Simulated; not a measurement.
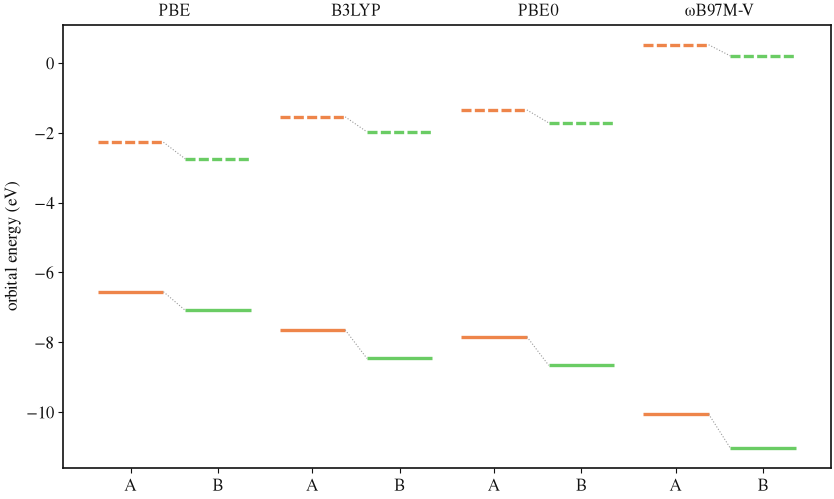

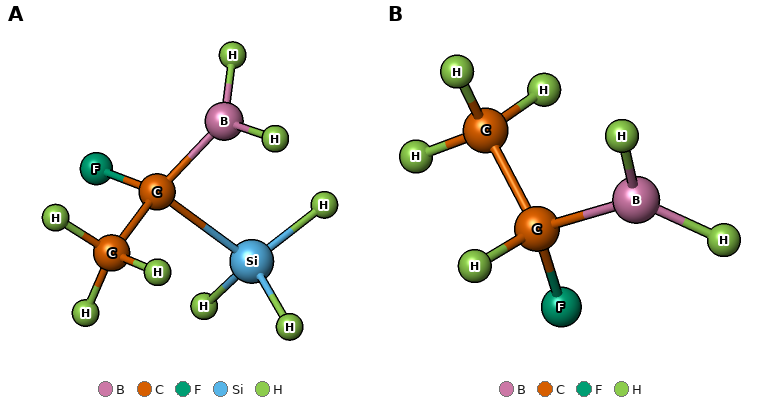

One change: A, C₂H₈BFSi (SMILES B[C@@](C)(F)[SiH3]), becomes B, C₂H₆BF (SMILES B[C@@H](C)F). SiH₃ on C is replaced by H. HOMO (solid) and LUMO (dashed) computed in def2-TZVPP at PBE0-D4/def2-TZVP geometries, both minima by their frequencies, gas phase. Empty levels above zero depend strongly on the basis.

Q: What does the change do to HOMO and LUMO?

A: PBE: the HOMO falls by 0.53 eV, the LUMO falls by 0.48 eV, and the separation goes from 4.28 to 4.34 eV. B3LYP: the HOMO falls by 0.82 eV, the LUMO falls by 0.43 eV, and the separation goes from 6.10 to 6.49 eV. PBE0: the HOMO falls by 0.82 eV, the LUMO falls by 0.37 eV, and the separation goes from 6.50 to 6.95 eV. ωB97M-V: the HOMO falls by 0.98 eV, the LUMO falls by 0.32 eV, and the separation goes from 10.58 to 11.24 eV.

Q: Do the functionals agree on the effect?

A: They agree on the direction for both levels; the HOMO shift lies between −0.98 and −0.53 eV and the LUMO shift between −0.48 and −0.32 eV, while the separations themselves differ by up to 6.9 eV between functionals.
